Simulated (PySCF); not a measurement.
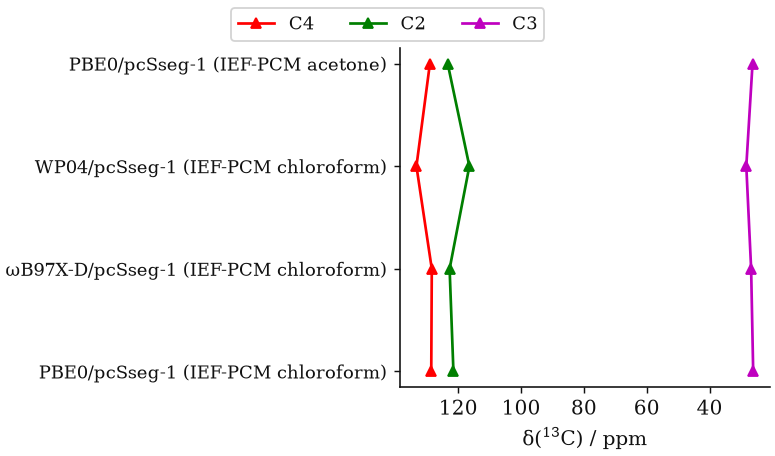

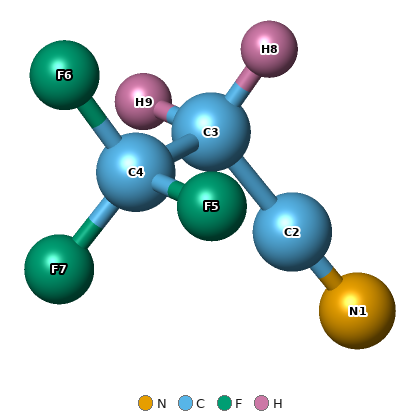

GIAO ¹³C shifts of C₃H₂F₃N (CF3CH2CN), SMILES N#CCC(F)(F)F at several levels, one geometry, PySCF 2.14.0, at a PBE0-D3(BJ)/def2-SVP geometry (no frequency check); values of one conformer, averaged over methyl-type rotors and exact or near symmetry; each against TMS at the same level.

> Which of the plotted signals depends most on the level, and by how much?

That of C2: from 116.5 ppm (WP04/pcSseg-1 (IEF-PCM chloroform)) to 123.4 ppm (PBE0/pcSseg-1 (IEF-PCM acetone)), a spread of 6.9 ppm. The steadiest, C3, moves by 2.2 ppm.

> Do all levels give the signals in the same order?

Yes, the order of the signals is the same at every level.

Timing: 4 timed runs behind this (inputs of 9 atoms) took 6.4 to 8 s of wall time each, on one thread of Intel Xeon 6975P-C. The hosts were shared with other jobs, which can slow a run.
